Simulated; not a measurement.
**BNH3 (quartet): inputs that go wrong at distance B1–H4 along a hydrogen transfer = 1.239 Å**

1 input is run for BNH3 (quartet) as typed; the log has to tell whether the result can be used and what must change.

Method: the settings change from run to run; program: unnamed code, Gaussian basis.

## (1) What is computed

The geometry derives from fragments relaxed apart (PBE0/def2-TZVP) and kept rigid, so it is no stationary point. A hydrogen atom is moved between rigid fragments.

5 atoms, charge 0, spin multiplicity 4.

Atoms are counted from 1 here; the program's logs count them from 0.

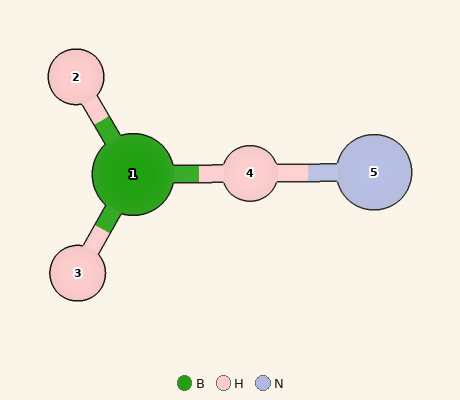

The structure; boron green, hydrogen pink, nitrogen light blue; atoms are numbered from 1 in the order of the file.

## (2) Try 1

Input file in.yaml:

```yaml
crystal:
  periodic: [false, false, false]
  atoms:
    - {symbol: B, position_ang: [-1.286029, 0.000000, 0.000000]}
    - {symbol: H, position_ang: [-1.882762, 1.033571, 0.000000]}
    - {symbol: H, position_ang: [-1.882762, -1.033571, 0.000000]}
    - {symbol: H, position_ang: [-0.047029, 0.000000, 0.000000]}
    - {symbol: N, position_ang: [1.266971, 0.000000, 0.000000]}
basis:
  gaussian: {orbitals: cc-pVDZ}
magnetization: {spin_polarized: false, initial_magnetization: 4}
hamiltonian: {xc: {name: r2SCAN}}
correlation: {method: ccsd, electrons: outside_noble_gas}
output: {forces: true}
```

Started as:

```bash
dft run in.yaml --threads 1 --pin off --events-out ev --progress --plain --max-ram 2393MiB
```

The log of the run:

```text
Error: a molecule whose nuclei and cores have a total charge of 15 cannot have a net charge of 0 together with 4 unpaired electrons
```

Wall time 0.03 s (1 thread of Arm Neoverse V2, shared host).

Diagnosis: The run was refused. The number of unpaired electrons doesn't fit the electron count. Cure: make charge and initial_magnetization agree.

## (3) Summary

```
try         level    ended                                                            cause    time
  1  CCSD/cc-pVDZ  refused  the number of unpaired electrons doesn't fit the electron count  0.03 s
```

1 refused.
